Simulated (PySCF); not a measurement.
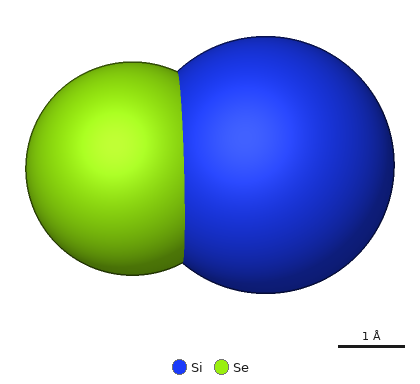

A diatomic species, drawn at its PBE0/STO-3G bond length. Charge 0, singlet. Program: PySCF 2.14.0; non-relativistic.

Give the equilibrium distance and the harmonic wavenumber with CCSD(T)/STO-3G; HF/STO-3G; M06-L/STO-3G; MP2/STO-3G; PBE/STO-3G; PBE0/STO-3G; SCS-MP2/STO-3G; r2SCAN/STO-3G; wB97X/STO-3G.

The species is SiSe.

| level | r_e (Å) | ω_e (cm⁻¹) |
| --- | --- | --- |
| CCSD(T)/STO-3G | 2.062 | 644 |
| HF/STO-3G | 2.010 | 731 |
| M06-L/STO-3G | 2.043 | 667 |
| MP2/STO-3G | 2.051 | 670 |
| PBE/STO-3G | 2.056 | 647 |
| PBE0/STO-3G | 2.036 | 680 |
| SCS-MP2/STO-3G | 2.048 | 674 |
| r2SCAN/STO-3G | 2.046 | 664 |
| wB97X/STO-3G | 2.014 | 712 |

The run warned: fragment energies failed; large T1 diagnostic.
